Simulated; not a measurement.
**Molecular dynamics of AlNH₄O₂ (part 1 of 4)**

System: AlNH₄O₂.
Method: RKS B3LYP/def2-SVP.

It belongs to a series of runs on one base structure; here: dynamics from the highest image of the converged band. Figures and captions count atoms from 1; the log counts them from 0 in places.

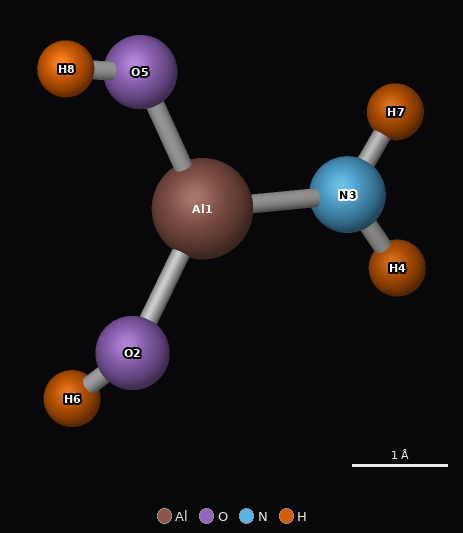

**Figure 1.** The input geometry (ball-and-stick view, seen at a tilt; atoms are numbered from 1 in the order of the input). Sticks mark near contacts.

Input
```yaml
crystal:
  periodic: [false, false, false]
  atoms:
    - { symbol: Al, position_ang: [-0.019308, 0.189776, 0.153932] }
    - { symbol: O, position_ang: [0.010404, -0.298777, 1.786328] }
    - { symbol: "N", position_ang: [0.479976, -0.905832, -1.136545] }
    - { symbol: H, position_ang: [0.813355, -1.853881, -1.000713] }
    - { symbol: O, position_ang: [-0.467324, 1.766637, -0.316485] }
    - { symbol: H, position_ang: [-0.659124, -0.717366, 2.329553] }
    - { symbol: H, position_ang: [0.52964, -0.649174, -2.117041] }
    - { symbol: H, position_ang: [-0.687721, 2.468716, 0.30087] }
basis:
  gaussian: { orbitals: def2-SVP }
hamiltonian:
  xc: b3lyp
md:
  timestep: 0.5
  n_steps: 200
  ensemble: nve
  temperature: 100.0
  initial_velocities: maxwell_boltzmann
  seed: 3873
```

Launch command:
```bash
dft run input.yaml --threads 2 --pin off --max-ram 3072MiB --backend cpu --events-out ev --progress --plain --runs-dir out
```

Output
```
Engine: dft, x86_64-unknown-linux-gnu
Functional definition: B3LYP
  parameter a0 = 0.2
  parameter ax = 0.72
  parameter ac = 0.81
  exchange = (1 - a0 - ax)*slater_x + ax*b88_x + a0*exact_x
  correlation = (1 - ac)*vwn_rpa_c + ac*lyp_c
818 factors; integrals over basis functions are off by at most 4.5e-4 eV
mean field evaluation 1: about -12228.2217 eV, gradient 9.3e1 eV
mean field evaluation 2: about -12202.5351 eV, gradient 1.4e2 eV
mean field evaluation 4: about -12244.0754 eV, gradient 3.6e0 eV
mean field evaluation 8: about -12244.1116 eV, gradient 6.2e-2 eV
mean field -12244.11164994 eV, -449.9628037784 hartree, gradient 3.4e-5 eV, S^2 0.000000; 0 other end points of the search recorded, 0 dependent functions left out
the calculation of the forces begins
reference -12244.11188522 eV, -449.9628124247 hartree; 20, 20 occupied and 60, 60 virtual orbitals, 818 factors
md step     0: t =     0.00 fs  T =   100.0 K  F+E_penalty+E_count = -12244.11164994 eV  E_kin = 0.077556 eV  conserved = -12244.03409394 eV  (24 SCF iters)
these checks for a lower state are left out or cut short: starts, cluster_reference, orbital_swaps, neighbouring_geometries, increment
818 factors; integrals over basis functions are off by at most 4.5e-4 eV
mean field evaluation 16: about -12244.0991 eV, gradient 8.4e-4 eV
mean field -12244.11085691 eV, -449.9627746351 hartree, gradient 8.2e-5 eV, S^2 0.000000; 0 other end points of the search recorded, 0 dependent functions left out
the calculation of the forces begins
reference -12244.11109189 eV, -449.9627832705 hartree; 20, 20 occupied and 60, 60 virtual orbitals, 818 factors
md step     1: t =     0.50 fs  T =    99.0 K  F+E_penalty+E_count = -12244.11085691 eV  E_kin = 0.076789 eV  conserved = -12244.03406834 eV  (26 SCF iters)
[... from here on the SCF iterations and repeated set-up lines of each step are left out, up to the last step ...]
md step     2: t =     1.00 fs  T =    96.3 K  F+E_penalty+E_count = -12244.10870287 eV  E_kin = 0.074693 eV  conserved = -12244.03400972 eV  (23 SCF iters)
md step     3: t =     1.50 fs  T =    93.0 K  F+E_penalty+E_count = -12244.10607749 eV  E_kin = 0.072128 eV  conserved = -12244.03394949 eV  (23 SCF iters)
md step     4: t =     2.00 fs  T =    90.2 K  F+E_penalty+E_count = -12244.10389610 eV  E_kin = 0.069975 eV  conserved = -12244.03392152 eV  (22 SCF iters)
md step     5: t =     2.50 fs  T =    88.5 K  F+E_penalty+E_count = -12244.10258579 eV  E_kin = 0.068645 eV  conserved = -12244.03394098 eV  (22 SCF iters)
md step     6: t =     3.00 fs  T =    87.5 K  F+E_penalty+E_count = -12244.10185574 eV  E_kin = 0.067861 eV  conserved = -12244.03399453 eV  (22 SCF iters)
md step     7: t =     3.50 fs  T =    86.2 K  F+E_penalty+E_count = -12244.10089878 eV  E_kin = 0.066850 eV  conserved = -12244.03404921 eV  (23 SCF iters)
md step     8: t =     4.00 fs  T =    83.6 K  F+E_penalty+E_count = -12244.09889112 eV  E_kin = 0.064818 eV  conserved = -12244.03407319 eV  (23 SCF iters)
md step     9: t =     4.50 fs  T =    79.2 K  F+E_penalty+E_count = -12244.09547924 eV  E_kin = 0.061426 eV  conserved = -12244.03405350 eV  (23 SCF iters)
md step    10: t =     5.00 fs  T =    73.5 K  F+E_penalty+E_count = -12244.09098252 eV  E_kin = 0.056982 eV  conserved = -12244.03400064 eV  (23 SCF iters)
md step    11: t =     5.50 fs  T =    67.4 K  F+E_penalty+E_count = -12244.08623400 eV  E_kin = 0.052293 eV  conserved = -12244.03394065 eV  (23 SCF iters)
md step    12: t =     6.00 fs  T =    62.2 K  F+E_penalty+E_count = -12244.08217660 eV  E_kin = 0.048275 eV  conserved = -12244.03390137 eV  (22 SCF iters)
md step    13: t =     6.50 fs  T =    58.7 K  F+E_penalty+E_count = -12244.07942759 eV  E_kin = 0.045528 eV  conserved = -12244.03389995 eV  (22 SCF iters)
md step    14: t =     7.00 fs  T =    56.8 K  F+E_penalty+E_count = -12244.07800903 eV  E_kin = 0.044073 eV  conserved = -12244.03393585 eV  (22 SCF iters)
md step    15: t =     7.50 fs  T =    55.9 K  F+E_penalty+E_count = -12244.07735720 eV  E_kin = 0.043366 eV  conserved = -12244.03399090 eV  (22 SCF iters)
md step    16: t =     8.00 fs  T =    54.9 K  F+E_penalty+E_count = -12244.07660933 eV  E_kin = 0.042573 eV  conserved = -12244.03403671 eV  (22 SCF iters)
md step    17: t =     8.50 fs  T =    52.9 K  F+E_penalty+E_count = -12244.07504797 eV  E_kin = 0.041000 eV  conserved = -12244.03404774 eV  (22 SCF iters)
md step    18: t =     9.00 fs  T =    49.6 K  F+E_penalty+E_count = -12244.07249543 eV  E_kin = 0.038480 eV  conserved = -12244.03401550 eV  (22 SCF iters)
md step    19: t =     9.50 fs  T =    45.8 K  F+E_penalty+E_count = -12244.06944093 eV  E_kin = 0.035485 eV  conserved = -12244.03395569 eV  (22 SCF iters)
md step    20: t =    10.00 fs  T =    42.4 K  F+E_penalty+E_count = -12244.06679575 eV  E_kin = 0.032894 eV  conserved = -12244.03390165 eV  (22 SCF iters)
md step    21: t =    10.50 fs  T =    40.6 K  F+E_penalty+E_count = -12244.06538280 eV  E_kin = 0.031498 eV  conserved = -12244.03388502 eV  (24 SCF iters)
md step    22: t =    11.00 fs  T =    40.7 K  F+E_penalty+E_count = -12244.06545585 eV  E_kin = 0.031540 eV  conserved = -12244.03391554 eV  (22 SCF iters)
md step    23: t =    11.50 fs  T =    42.0 K  F+E_penalty+E_count = -12244.06655115 eV  E_kin = 0.032576 eV  conserved = -12244.03397482 eV  (22 SCF iters)
md step    24: t =    12.00 fs  T =    43.5 K  F+E_penalty+E_count = -12244.06776479 eV  E_kin = 0.033736 eV  conserved = -12244.03402881 eV  (22 SCF iters)
md step    25: t =    12.50 fs  T =    44.1 K  F+E_penalty+E_count = -12244.06827051 eV  E_kin = 0.034221 eV  conserved = -12244.03404906 eV  (22 SCF iters)
md step    26: t =    13.00 fs  T =    43.5 K  F+E_penalty+E_count = -12244.06775760 eV  E_kin = 0.033730 eV  conserved = -12244.03402789 eV  (22 SCF iters)
md step    27: t =    13.50 fs  T =    42.0 K  F+E_penalty+E_count = -12244.06655435 eV  E_kin = 0.032575 eV  conserved = -12244.03397964 eV  (22 SCF iters)
md step    28: t =    14.00 fs  T =    40.6 K  F+E_penalty+E_count = -12244.06541018 eV  E_kin = 0.031479 eV  conserved = -12244.03393086 eV  (22 SCF iters)
md step    29: t =    14.50 fs  T =    40.2 K  F+E_penalty+E_count = -12244.06508452 eV  E_kin = 0.031178 eV  conserved = -12244.03390655 eV  (22 SCF iters)
md step    30: t =    15.00 fs  T =    41.3 K  F+E_penalty+E_count = -12244.06595552 eV  E_kin = 0.032036 eV  conserved = -12244.03391926 eV  (23 SCF iters)
md step    31: t =    15.50 fs  T =    43.7 K  F+E_penalty+E_count = -12244.06782369 eV  E_kin = 0.033860 eV  conserved = -12244.03396383 eV  (23 SCF iters)
md step    32: t =    16.00 fs  T =    46.4 K  F+E_penalty+E_count = -12244.06999263 eV  E_kin = 0.035973 eV  conserved = -12244.03401966 eV  (23 SCF iters)
md step    33: t =    16.50 fs  T =    48.4 K  F+E_penalty+E_count = -12244.07159361 eV  E_kin = 0.037534 eV  conserved = -12244.03405926 eV  (23 SCF iters)
md step    34: t =    17.00 fs  T =    48.9 K  F+E_penalty+E_count = -12244.07201362 eV  E_kin = 0.037952 eV  conserved = -12244.03406163 eV  (22 SCF iters)
md step    35: t =    17.50 fs  T =    48.0 K  F+E_penalty+E_count = -12244.07121749 eV  E_kin = 0.037193 eV  conserved = -12244.03402463 eV  (22 SCF iters)
md step    36: t =    18.00 fs  T =    46.2 K  F+E_penalty+E_count = -12244.06977534 eV  E_kin = 0.035807 eV  conserved = -12244.03396868 eV  (23 SCF iters)
md step    37: t =    18.50 fs  T =    44.6 K  F+E_penalty+E_count = -12244.06854544 eV  E_kin = 0.034619 eV  conserved = -12244.03392653 eV  (22 SCF iters)
md step    38: t =    19.00 fs  T =    44.2 K  F+E_penalty+E_count = -12244.06817226 eV  E_kin = 0.034249 eV  conserved = -12244.03392357 eV  (23 SCF iters)
md step    39: t =    19.50 fs  T =    44.8 K  F+E_penalty+E_count = -12244.06870062 eV  E_kin = 0.034739 eV  conserved = -12244.03396122 eV  (22 SCF iters)
md step    40: t =    20.00 fs  T =    45.8 K  F+E_penalty+E_count = -12244.06955354 eV  E_kin = 0.035537 eV  conserved = -12244.03401628 eV  (23 SCF iters)
md step    41: t =    20.50 fs  T =    46.2 K  F+E_penalty+E_count = -12244.06988351 eV  E_kin = 0.035827 eV  conserved = -12244.03405653 eV  (24 SCF iters)
md step    42: t =    21.00 fs  T =    45.1 K  F+E_penalty+E_count = -12244.06906484 eV  E_kin = 0.035004 eV  conserved = -12244.03406043 eV  (23 SCF iters)
md step    43: t =    21.50 fs  T =    42.6 K  F+E_penalty+E_count = -12244.06702883 eV  E_kin = 0.033001 eV  conserved = -12244.03402770 eV  (25 SCF iters)
md step    44: t =    22.00 fs  T =    39.1 K  F+E_penalty+E_count = -12244.06427431 eV  E_kin = 0.030298 eV  conserved = -12244.03397661 eV  (22 SCF iters)
md step    45: t =    22.50 fs  T =    35.7 K  F+E_penalty+E_count = -12244.06158890 eV  E_kin = 0.027656 eV  conserved = -12244.03393279 eV  (23 SCF iters)
md step    46: t =    23.00 fs  T =    33.2 K  F+E_penalty+E_count = -12244.05965227 eV  E_kin = 0.025736 eV  conserved = -12244.03391643 eV  (22 SCF iters)
md step    47: t =    23.50 fs  T =    32.0 K  F+E_penalty+E_count = -12244.05871919 eV  E_kin = 0.024785 eV  conserved = -12244.03393392 eV  (22 SCF iters)
md step    48: t =    24.00 fs  T =    31.6 K  F+E_penalty+E_count = -12244.05851865 eV  E_kin = 0.024543 eV  conserved = -12244.03397551 eV  (22 SCF iters)
md step    49: t =    24.50 fs  T =    31.4 K  F+E_penalty+E_count = -12244.05840758 eV  E_kin = 0.024388 eV  conserved = -12244.03401934 eV  (21 SCF iters)
md step    50: t =    25.00 fs  T =    30.5 K  F+E_penalty+E_count = -12244.05771257 eV  E_kin = 0.023671 eV  conserved = -12244.03404127 eV  (22 SCF iters)
md step    51: t =    25.50 fs  T =    28.5 K  F+E_penalty+E_count = -12244.05610417 eV  E_kin = 0.022077 eV  conserved = -12244.03402709 eV  (23 SCF iters)
md step    52: t =    26.00 fs  T =    25.6 K  F+E_penalty+E_count = -12244.05381120 eV  E_kin = 0.019829 eV  conserved = -12244.03398202 eV  (21 SCF iters)
md step    53: t =    26.50 fs  T =    22.7 K  F+E_penalty+E_count = -12244.05153558 eV  E_kin = 0.017606 eV  conserved = -12244.03392981 eV  (23 SCF iters)
md step    54: t =    27.00 fs  T =    20.9 K  F+E_penalty+E_count = -12244.05008359 eV  E_kin = 0.016183 eV  conserved = -12244.03390023 eV  (22 SCF iters)
md step    55: t =    27.50 fs  T =    20.6 K  F+E_penalty+E_count = -12244.04991050 eV  E_kin = 0.016000 eV  conserved = -12244.03391064 eV  (23 SCF iters)
md step    56: t =    28.00 fs  T =    21.8 K  F+E_penalty+E_count = -12244.05085733 eV  E_kin = 0.016903 eV  conserved = -12244.03395436 eV  (22 SCF iters)
md step    57: t =    28.50 fs  T =    23.5 K  F+E_penalty+E_count = -12244.05225128 eV  E_kin = 0.018246 eV  conserved = -12244.03400534 eV  (21 SCF iters)
md step    58: t =    29.00 fs  T =    24.8 K  F+E_penalty+E_count = -12244.05330282 eV  E_kin = 0.019268 eV  conserved = -12244.03403489 eV  (21 SCF iters)
md step    59: t =    29.50 fs  T =    25.2 K  F+E_penalty+E_count = -12244.05354638 eV  E_kin = 0.019518 eV  conserved = -12244.03402865 eV  (22 SCF iters)
md step    60: t =    30.00 fs  T =    24.6 K  F+E_penalty+E_count = -12244.05306642 eV  E_kin = 0.019074 eV  conserved = -12244.03399279 eV  (21 SCF iters)
md step    61: t =    30.50 fs  T =    23.8 K  F+E_penalty+E_count = -12244.05240806 eV  E_kin = 0.018460 eV  conserved = -12244.03394824 eV  (21 SCF iters)
md step    62: t =    31.00 fs  T =    23.6 K  F+E_penalty+E_count = -12244.05225675 eV  E_kin = 0.018338 eV  conserved = -12244.03391851 eV  (21 SCF iters)
md step    63: t =    31.50 fs  T =    24.7 K  F+E_penalty+E_count = -12244.05307199 eV  E_kin = 0.019153 eV  conserved = -12244.03391859 eV  (23 SCF iters)
md step    64: t =    32.00 fs  T =    27.0 K  F+E_penalty+E_count = -12244.05485211 eV  E_kin = 0.020903 eV  conserved = -12244.03394870 eV  (22 SCF iters)
md step    65: t =    32.50 fs  T =    29.8 K  F+E_penalty+E_count = -12244.05712963 eV  E_kin = 0.023135 eV  conserved = -12244.03399462 eV  (22 SCF iters)
md step    66: t =    33.00 fs  T =    32.4 K  F+E_penalty+E_count = -12244.05919386 eV  E_kin = 0.025160 eV  conserved = -12244.03403385 eV  (25 SCF iters)
md step    67: t =    33.50 fs  T =    34.0 K  F+E_penalty+E_count = -12244.06044207 eV  E_kin = 0.026396 eV  conserved = -12244.03404597 eV  (23 SCF iters)
md step    68: t =    34.00 fs  T =    34.4 K  F+E_penalty+E_count = -12244.06069451 eV  E_kin = 0.026671 eV  conserved = -12244.03402352 eV  (24 SCF iters)
md step    69: t =    34.50 fs  T =    33.9 K  F+E_penalty+E_count = -12244.06030513 eV  E_kin = 0.026327 eV  conserved = -12244.03397769 eV  (23 SCF iters)
md step    70: t =    35.00 fs  T =    33.6 K  F+E_penalty+E_count = -12244.05998410 eV  E_kin = 0.026050 eV  conserved = -12244.03393400 eV  (24 SCF iters)
md step    71: t =    35.50 fs  T =    34.2 K  F+E_penalty+E_count = -12244.06040419 eV  E_kin = 0.026486 eV  conserved = -12244.03391814 eV  (23 SCF iters)
md step    72: t =    36.00 fs  T =    35.9 K  F+E_penalty+E_count = -12244.06180883 eV  E_kin = 0.027869 eV  conserved = -12244.03393993 eV  (22 SCF iters)
md step    73: t =    36.50 fs  T =    38.5 K  F+E_penalty+E_count = -12244.06386356 eV  E_kin = 0.029877 eV  conserved = -12244.03398667 eV  (22 SCF iters)
md step    74: t =    37.00 fs  T =    41.0 K  F+E_penalty+E_count = -12244.06585081 eV  E_kin = 0.031820 eV  conserved = -12244.03403098 eV  (22 SCF iters)
md step    75: t =    37.50 fs  T =    42.6 K  F+E_penalty+E_count = -12244.06708789 eV  E_kin = 0.033040 eV  conserved = -12244.03404794 eV  (22 SCF iters)
md step    76: t =    38.00 fs  T =    42.9 K  F+E_penalty+E_count = -12244.06731047 eV  E_kin = 0.033281 eV  conserved = -12244.03402930 eV  (23 SCF iters)
md step    77: t =    38.50 fs  T =    42.3 K  F+E_penalty+E_count = -12244.06680326 eV  E_kin = 0.032817 eV  conserved = -12244.03398645 eV  (22 SCF iters)
md step    78: t =    39.00 fs  T =    41.6 K  F+E_penalty+E_count = -12244.06622820 eV  E_kin = 0.032286 eV  conserved = -12244.03394240 eV  (22 SCF iters)
md step    79: t =    39.50 fs  T =    41.7 K  F+E_penalty+E_count = -12244.06626933 eV  E_kin = 0.032350 eV  conserved = -12244.03391924 eV  (23 SCF iters)
md step    80: t =    40.00 fs  T =    43.0 K  F+E_penalty+E_count = -12244.06728819 eV  E_kin = 0.033360 eV  conserved = -12244.03392778 eV  (23 SCF iters)
md step    81: t =    40.50 fs  T =    45.4 K  F+E_penalty+E_count = -12244.06915297 eV  E_kin = 0.035190 eV  conserved = -12244.03396331 eV  (23 SCF iters)
md step    82: t =    41.00 fs  T =    48.1 K  F+E_penalty+E_count = -12244.07131098 eV  E_kin = 0.037303 eV  conserved = -12244.03400808 eV  (22 SCF iters)
md step    83: t =    41.50 fs  T =    50.3 K  F+E_penalty+E_count = -12244.07306557 eV  E_kin = 0.039026 eV  conserved = -12244.03403940 eV  (22 SCF iters)
md step    84: t =    42.00 fs  T =    51.4 K  F+E_penalty+E_count = -12244.07392955 eV  E_kin = 0.039889 eV  conserved = -12244.03404038 eV  (22 SCF iters)
md step    85: t =    42.50 fs  T =    51.4 K  F+E_penalty+E_count = -12244.07388496 eV  E_kin = 0.039876 eV  conserved = -12244.03400941 eV  (22 SCF iters)
md step    86: t =    43.00 fs  T =    50.9 K  F+E_penalty+E_count = -12244.07340691 eV  E_kin = 0.039445 eV  conserved = -12244.03396216 eV  (22 SCF iters)
md step    87: t =    43.50 fs  T =    50.7 K  F+E_penalty+E_count = -12244.07321889 eV  E_kin = 0.039294 eV  conserved = -12244.03392456 eV  (22 SCF iters)
md step    88: t =    44.00 fs  T =    51.5 K  F+E_penalty+E_count = -12244.07389471 eV  E_kin = 0.039976 eV  conserved = -12244.03391833 eV  (23 SCF iters)
md step    89: t =    44.50 fs  T =    53.6 K  F+E_penalty+E_count = -12244.07552869 eV  E_kin = 0.041581 eV  conserved = -12244.03394738 eV  (25 SCF iters)
md step    90: t =    45.00 fs  T =    56.3 K  F+E_penalty+E_count = -12244.07767648 eV  E_kin = 0.043681 eV  conserved = -12244.03399515 eV  (22 SCF iters)
md step    91: t =    45.50 fs  T =    58.8 K  F+E_penalty+E_count = -12244.07960948 eV  E_kin = 0.045575 eV  conserved = -12244.03403432 eV  (23 SCF iters)
md step    92: t =    46.00 fs  T =    60.2 K  F+E_penalty+E_count = -12244.08073197 eV  E_kin = 0.046689 eV  conserved = -12244.03404337 eV  (23 SCF iters)
md step    93: t =    46.50 fs  T =    60.5 K  F+E_penalty+E_count = -12244.08091210 eV  E_kin = 0.046894 eV  conserved = -12244.03401836 eV  (22 SCF iters)
md step    94: t =    47.00 fs  T =    60.0 K  F+E_penalty+E_count = -12244.08054399 eV  E_kin = 0.046570 eV  conserved = -12244.03397372 eV  (23 SCF iters)
md step    95: t =    47.50 fs  T =    59.8 K  F+E_penalty+E_count = -12244.08032661 eV  E_kin = 0.046394 eV  conserved = -12244.03393309 eV  (23 SCF iters)
md step    96: t =    48.00 fs  T =    60.6 K  F+E_penalty+E_count = -12244.08089708 eV  E_kin = 0.046980 eV  conserved = -12244.03391691 eV  (22 SCF iters)
md step    97: t =    48.50 fs  T =    62.6 K  F+E_penalty+E_count = -12244.08251117 eV  E_kin = 0.048578 eV  conserved = -12244.03393293 eV  (22 SCF iters)
md step    98: t =    49.00 fs  T =    65.7 K  F+E_penalty+E_count = -12244.08492047 eV  E_kin = 0.050947 eV  conserved = -12244.03397328 eV  (22 SCF iters)
md step    99: t =    49.50 fs  T =    69.0 K  F+E_penalty+E_count = -12244.08749379 eV  E_kin = 0.053475 eV  conserved = -12244.03401854 eV  (22 SCF iters)
md step   100: t =    50.00 fs  T =    71.5 K  F+E_penalty+E_count = -12244.08952019 eV  E_kin = 0.055473 eV  conserved = -12244.03404684 eV  (22 SCF iters)
md step   101: t =    50.50 fs  T =    72.9 K  F+E_penalty+E_count = -12244.09055002 eV  E_kin = 0.056506 eV  conserved = -12244.03404445 eV  (23 SCF iters)
md step   102: t =    51.00 fs  T =    73.0 K  F+E_penalty+E_count = -12244.09060769 eV  E_kin = 0.056594 eV  conserved = -12244.03401323 eV  (22 SCF iters)
md step   103: t =    51.50 fs  T =    72.5 K  F+E_penalty+E_count = -12244.09016185 eV  E_kin = 0.056191 eV  conserved = -12244.03397077 eV  (23 SCF iters)
md step   104: t =    52.00 fs  T =    72.1 K  F+E_penalty+E_count = -12244.08985519 eV  E_kin = 0.055914 eV  conserved = -12244.03394148 eV  (22 SCF iters)
md step   105: t =    52.50 fs  T =    72.4 K  F+E_penalty+E_count = -12244.09013047 eV  E_kin = 0.056187 eV  conserved = -12244.03394312 eV  (22 SCF iters)
md step   106: t =    53.00 fs  T =    73.5 K  F+E_penalty+E_count = -12244.09096006 eV  E_kin = 0.056984 eV  conserved = -12244.03397608 eV  (22 SCF iters)
md step   107: t =    53.50 fs  T =    74.6 K  F+E_penalty+E_count = -12244.09184177 eV  E_kin = 0.057819 eV  conserved = -12244.03402268 eV  (23 SCF iters)
```

Cost: the B3LYP/def2-SVP dynamics run behind this (8 atoms in its input) took 2.2 min of wall time on 2 threads of Intel Xeon 6975P-C (Granite Rapids), with a peak memory of 0.19 GiB. The host was shared with other jobs. The program was a development build.
